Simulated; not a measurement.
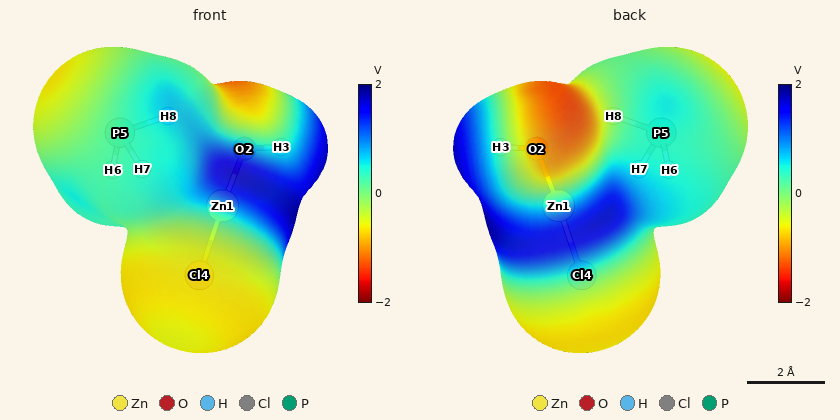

*ClHOZn···PH$_{3}$. The molecular electrostatic potential painted on the density surface at 0.001 e/bohr³, seen from the front and from behind; red is negative and blue positive.*

Method: RKS B3LYP/def2-SVP.

The calculation's input:

```
crystal:
  periodic: [false, false, false]
  atoms:
    - { symbol: Zn, position_ang: [-0.150386, -0.065347, 0.087378] }
    - { symbol: O, position_ang: [-0.340125, 0.078072, 1.859171] }
    - { symbol: H, position_ang: [-1.125787, -0.336185, 2.238597] }
    - { symbol: Cl, position_ang: [0.05452, -0.19518, -2.014478] }
    - { symbol: P, position_ang: [3.036457, 0.775273, 1.233956] }
    - { symbol: H, position_ang: [3.122396, -0.635642, 1.013662] }
    - { symbol: H, position_ang: [2.431965, 1.016545, -0.042838] }
    - { symbol: H, position_ang: [1.791459, 0.671064, 1.918352] }
basis:
  gaussian: { orbitals: def2-SVP }
hamiltonian:
  xc: b3lyp
relax:
  f_tol: 0.03
  max_steps: 50
output:
  orbitals: {}
```

Launched as:

```sh
dft run input.yaml --threads 2 --pin off --max-ram 3072MiB --backend cpu --events-out ev --progress --plain --runs-dir out
```

The fields are those of the run's last geometry, not of the input's.

**Describe the electrostatic potential map.**

The most negative region (about −1.4 V) lies over O2, the most positive (about +1.9 V) over Zn1. O2 is a likely acceptor of a hydrogen bond.

Cost: the B3LYP/def2-SVP relaxation behind this (8 atoms in its input) took 63 s on 2 threads of Arm Neoverse V1, with a peak memory of 0.23 GiB. The host was shared with other jobs. The program was a development build.
